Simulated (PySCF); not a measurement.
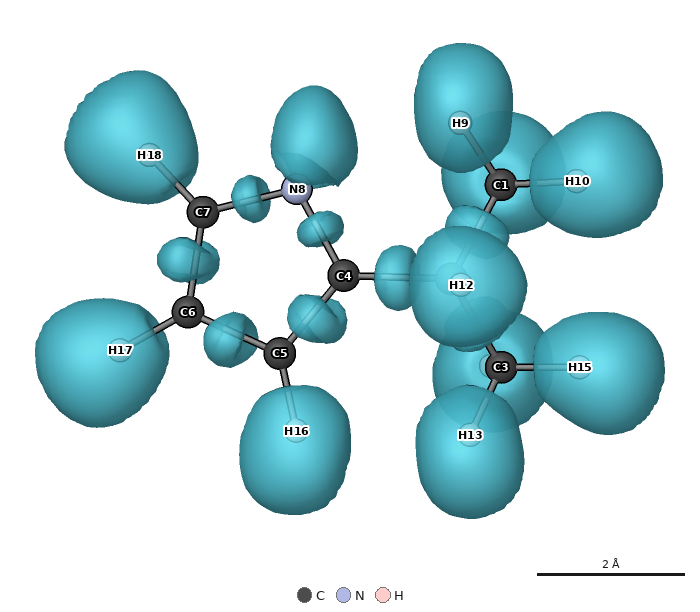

Figure. C$_{7}$H$_{10}$N (SMILES CC(C)c1ccc[n-]1) (charge −1). Isosurface of the ELF at 0.8 (cyan), seen across its widest extent. Core shells and regions of very low density are left out.

Geometry: GFN2-xTB.

Method: PBE0/pcSseg-1, SCF density, gas phase, non-relativistic in PySCF.

```
atom    x (Å)    y (Å)    z (Å)
   C  -1.7209  -0.4112   1.1230
   C  -1.0187   0.3489  -0.0013
   C  -1.4965  -0.1655  -1.3613
   C   0.4783   0.2344   0.1461
   C   1.4480   0.3987  -0.8338
   C   2.6806   0.2281  -0.1855
   C   2.3682  -0.0209   1.1379
   N   1.0384  -0.0168   1.3535
   H  -1.2979  -0.1007   2.0735
   H  -2.7989  -0.2279   1.1186
   H  -1.5447  -1.4794   1.0120
   H  -1.3144   1.4116   0.0756
   H  -1.0638   0.4231  -2.1672
   H  -1.1907  -1.2020  -1.4953
   H  -2.5856  -0.1096  -1.4400
   H   1.2974   0.6156  -1.8847
   H   3.6682   0.2805  -0.6305
   H   3.0530  -0.2069   1.9594
```

### Where are the electrons localised?

At this value the surface marks out six regions between bonded C–C atoms (shared pairs), two regions between bonded C–N atoms (shared pairs), ten regions around hydrogen nuclei and one lobe on N, pointing away from the bonds (lone pairs).

Values along some short contacts:
C–N (1.35 Å): the ELF peaks at about 0.90 between the atoms (localised, covalent bonding). C–C (1.38 Å): the ELF peaks at about 0.95 between the atoms (a covalent bond).

Time and hardware: the PBE0/pcSseg-1 NMR shielding run behind this (18 atoms in its input) took 31 s of wall time on one thread of Arm Neoverse V1, with a peak memory of 0.85 GiB. The host was shared, so the time is rough.
